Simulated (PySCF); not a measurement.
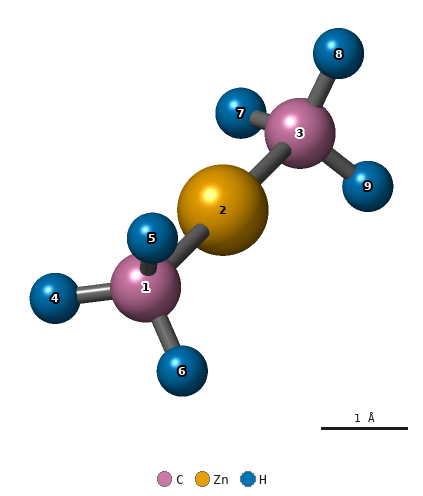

Figure 1. The structure (ball-and-stick view, seen at a tilt; atoms are numbered from 1 in the order of the input). Sticks mark near contacts. Bond lengths as drawn: C–H 1.09 Å and C–Zn 1.94 Å.

# Run report: C2H6Zn, energy and gradient calculation

The run: energy and gradient calculation of C2H6Zn, SMILES [CH3][Zn][CH3]. Method and program: HF/3-21G, RHF (PySCF 2.14.0).

The geometry comes from this level: PBE0-D4/def2-TZVP. Figures and captions count atoms from 1; the log counts them from 0 in places.

The input (job.py)
```python
from pyscf import gto, scf

system = gto.M(
    atom='''
C     -1.765571     2.457778    -2.054132
Zn     0.019086    -0.009449    -0.003779
C      1.802799    -2.477053     2.046951
H     -3.414546     1.613259    -2.968760
H     -0.543674     3.218582    -3.536433
H     -2.425275     4.043447    -0.905746
H      0.883069    -4.325016     1.957000
H      3.752051    -2.711568     1.403311
H      1.859302    -1.897285     4.029274
''',
    max_memory=1860,
    unit='bohr',
    spin=0,
    charge=0,
    verbose=4,
    basis='3-21g',
)

mf = scf.RHF(system)
mf.conv_tol = 1e-10
mf.kernel()
if not mf.converged:
    mf = mf.newton().run(mf.mo_coeff, mf.mo_occ)

etot = mf.e_tot
print('E(%s) = %.9f' % ('HF', etot))
grad = mf.nuc_grad_method().kernel()
dip = mf.dip_moment()
pop, q = mf.mulliken_pop()
```

Run on 1 thread of Intel Xeon @ 2.50GHz (Skylake/Cascade Lake), 189 GiB of memory available, shared host.

Launch command:
```bash
OMP_NUM_THREADS=1 python job.py
```

Output
```
PySCF version 2.14.0

[INPUT] num. atoms = 9
[INPUT] num. electrons = 48
[INPUT] charge = 0
[INPUT] spin (= nelec alpha-beta = 2S) = 0
[INPUT] symmetry False subgroup None
[INPUT] Mole.unit = bohr
[INPUT] Symbol           X                Y                Z      unit          X                Y                Z       unit  Magmom
[INPUT]  1 C     -0.934299937461   1.300600107101  -1.086999842622 AA   -1.765571000000   2.457778000000  -2.054132000000 Bohr   0.0
[INPUT]  2 Zn     0.010099876248  -0.005000195466  -0.001999760680 AA    0.019086000000  -0.009449000000  -0.003779000000 Bohr   0.0
[INPUT]  3 C      0.954000146669  -1.310799997841   1.083199821070 AA    1.802799000000  -2.477053000000   2.046951000000 Bohr   0.0
[INPUT]  4 H     -1.806899928838   0.853699898112  -1.571000136691 AA   -3.414546000000   1.613259000000  -2.968760000000 Bohr   0.0
[INPUT]  5 H     -0.287699890970   1.703200245877  -1.871399751545 AA   -0.543674000000   3.218582000000  -3.536433000000 Bohr   0.0
[INPUT]  6 H     -1.283400260214   2.139700005963  -0.479300142082 AA   -2.425275000000   4.043447000000  -0.905746000000 Bohr   0.0
[INPUT]  7 H      0.467299990470  -2.288699904064   1.035599801770 AA    0.883069000000  -4.325016000000   1.957000000000 Bohr   0.0
[INPUT]  8 H      1.985499883410  -1.434899991460   0.742600201033 AA    3.752051000000  -2.711568000000   1.403311000000 Bohr   0.0
[INPUT]  9 H      0.983900246618  -1.003999984620   2.132199977352 AA    1.859302000000  -1.897285000000   4.029274000000 Bohr   0.0

nuclear repulsion = 164.854531208069
number of shells = 33
number of NR pGTOs = 102
number of NR cGTOs = 57
basis = 3-21g
ecp = {}

******** <class 'pyscf.scf.hf.RHF'> ********
method = RHF
initial guess = minao
damping factor = 0
level_shift factor = 0
DIIS = <class 'pyscf.scf.diis.CDIIS'>
diis_start_cycle = 1
diis_space = 8
diis_damp = 0
SCF conv_tol = 1e-10
SCF conv_tol_grad = None
SCF max_cycles = 50
direct_scf = True
direct_scf_tol = 1e-13
Set gradient conv threshold to 1e-05
Initial guess from minao.
init E= -1846.34167924868
  HOMO = -0.288257140953006  LUMO = -0.00286932475906543  gap/eV = 7.76580
cycle= 1 E= -1847.7432270194  delta_E= -1.4  |g|= 0.327  |ddm|= 2.31
  HOMO = -0.331437923079969  LUMO = 0.0880653120246244  gap/eV = 11.41526
cycle= 2 E= -1847.77156782603  delta_E= -0.0283  |g|= 0.184  |ddm|= 0.493
  HOMO = -0.346148379896655  LUMO = 0.0845916913601821  gap/eV = 11.72103
cycle= 3 E= -1847.77529761624  delta_E= -0.00373  |g|= 0.0362  |ddm|= 0.131
  HOMO = -0.353071341432227  LUMO = 0.0834027581890526  gap/eV = 11.87707
cycle= 4 E= -1847.77600849794  delta_E= -0.000711  |g|= 0.00603  |ddm|=  0.1
  HOMO = -0.352323809696096  LUMO = 0.0837904760353815  gap/eV = 11.86727
cycle= 5 E= -1847.77603133607  delta_E= -2.28e-05  |g|= 0.0019  |ddm|= 0.0179
  HOMO = -0.352965441673977  LUMO = 0.0837671860273181  gap/eV = 11.88410
cycle= 6 E= -1847.77603319035  delta_E= -1.85e-06  |g|= 0.00049  |ddm|= 0.00469
  HOMO = -0.353042712731168  LUMO = 0.083725474368484  gap/eV = 11.88507
cycle= 7 E= -1847.77603330583  delta_E= -1.15e-07  |g|= 5e-05  |ddm|= 0.00131
  HOMO = -0.353043529896611  LUMO = 0.0837269423039766  gap/eV = 11.88513
cycle= 8 E= -1847.77603330748  delta_E= -1.65e-09  |g|= 5.63e-06  |ddm|= 0.000141
  HOMO = -0.353044888489295  LUMO = 0.0837265064177289  gap/eV = 11.88516
cycle= 9 E= -1847.7760333075  delta_E= -2.64e-11  |g|= 1.14e-06  |ddm|= 2.4e-05
  HOMO = -0.353044939542152  LUMO = 0.0837264470647229  gap/eV = 11.88515
Extra cycle  E= -1847.77603330751  delta_E= -6.82e-12  |g|= 4.69e-07  |ddm|= 3.37e-06
converged SCF energy = -1847.77603330751
E(HF) = -1847.776033308

******** <class 'pyscf.grad.rhf.Gradients'> for <class 'pyscf.scf.hf.RHF'> ********
unit = Eh/Bohr
--------------- RHF gradients ---------------
         x                y                z
0 C     0.0002073637    -0.0002824388     0.0002979931
1 Zn    -0.0000033118     0.0000004453    -0.0000012005
2 C    -0.0002267190     0.0003266470    -0.0002666051
3 H    -0.0030296396    -0.0036434240    -0.0010241850
4 H     0.0041794815     0.0003839042    -0.0024647141
5 H    -0.0005395757     0.0024142085     0.0041282026
6 H    -0.0034087060    -0.0031147647    -0.0014943783
7 H     0.0037827207     0.0009352799    -0.0028831019
8 H    -0.0009616139     0.0029801425     0.0037079892
----------------------------------------------
Dipole moment(X, Y, Z, Debye):  0.00056,  0.00021, -0.00023
 ** Mulliken pop  **
pop of  0 C 1s            1.98831
pop of  0 C 2s            0.33490
pop of  0 C 3s            1.20994
pop of  0 C 2px           0.52223
pop of  0 C 2py           0.53162
pop of  0 C 2pz           0.52553
pop of  0 C 3px           0.62768
pop of  0 C 3py           0.67419
pop of  0 C 3pz           0.64401
pop of  1 Zn 1s           1.99991
pop of  1 Zn 2s           1.99906
pop of  1 Zn 3s           1.99736
pop of  1 Zn 4s           0.72857
pop of  1 Zn 5s           0.10976
pop of  1 Zn 2px          1.99927
pop of  1 Zn 2py          1.99931
pop of  1 Zn 2pz          1.99928
pop of  1 Zn 3px          1.99005
pop of  1 Zn 3py          1.99152
pop of  1 Zn 3pz          1.99057
pop of  1 Zn 4px          0.10929
pop of  1 Zn 4py          0.17547
pop of  1 Zn 4pz          0.13256
pop of  1 Zn 5px          0.02610
pop of  1 Zn 5py          0.03073
pop of  1 Zn 5pz          0.02773
pop of  1 Zn 3dxy         0.99908
pop of  1 Zn 3dyz         0.99035
pop of  1 Zn 3dz^2        1.02418
pop of  1 Zn 3dxz         1.00823
pop of  1 Zn 3dx2-y2      1.02112
pop of  1 Zn 4dxy         0.95141
pop of  1 Zn 4dyz         0.94719
pop of  1 Zn 4dz^2        0.96288
pop of  1 Zn 4dxz         0.95605
pop of  1 Zn 4dx2-y2      0.96134
pop of  2 C 1s            1.98831
pop of  2 C 2s            0.33490
pop of  2 C 3s            1.20994
pop of  2 C 2px           0.52222
pop of  2 C 2py           0.53161
pop of  2 C 2pz           0.52552
pop of  2 C 3px           0.62761
pop of  2 C 3py           0.67424
pop of  2 C 3pz           0.64404
pop of  3 H 1s            0.45759
pop of  3 H 2s            0.33488
pop of  4 H 1s            0.45758
pop of  4 H 2s            0.33490
pop of  5 H 1s            0.45762
pop of  5 H 2s            0.33483
pop of  6 H 1s            0.45758
pop of  6 H 2s            0.33489
pop of  7 H 1s            0.45759
pop of  7 H 2s            0.33488
pop of  8 H 1s            0.45758
pop of  8 H 2s            0.33489
 ** Mulliken atomic charges  **
charge of    0C =     -1.05842
charge of    1Zn =      0.87163
charge of    2C =     -1.05841
charge of    3H =      0.20753
charge of    4H =      0.20752
charge of    5H =      0.20755
charge of    6H =      0.20752
charge of    7H =      0.20753
charge of    8H =      0.20753
```

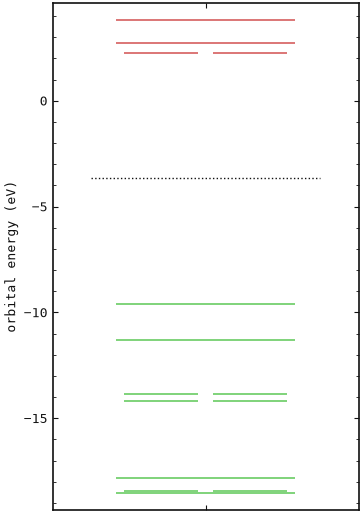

Figure 2. Orbital energies near the frontier; the dotted line parts filled from empty levels, and levels within 0.02 eV of each other stand side by side. Highest filled −9.61 eV, lowest empty 2.28 eV, 11.89 eV apart.

Results in brief

- outcome: converged
- total energy: −1847.776033 hartree
- basis functions: 57
- largest force: 0.250 eV/Å
- HOMO: −9.61 eV
- LUMO: 2.28 eV
- dipole moment: 0.00 D
- wall time: 6.7 s
- peak memory: 0.13 GiB
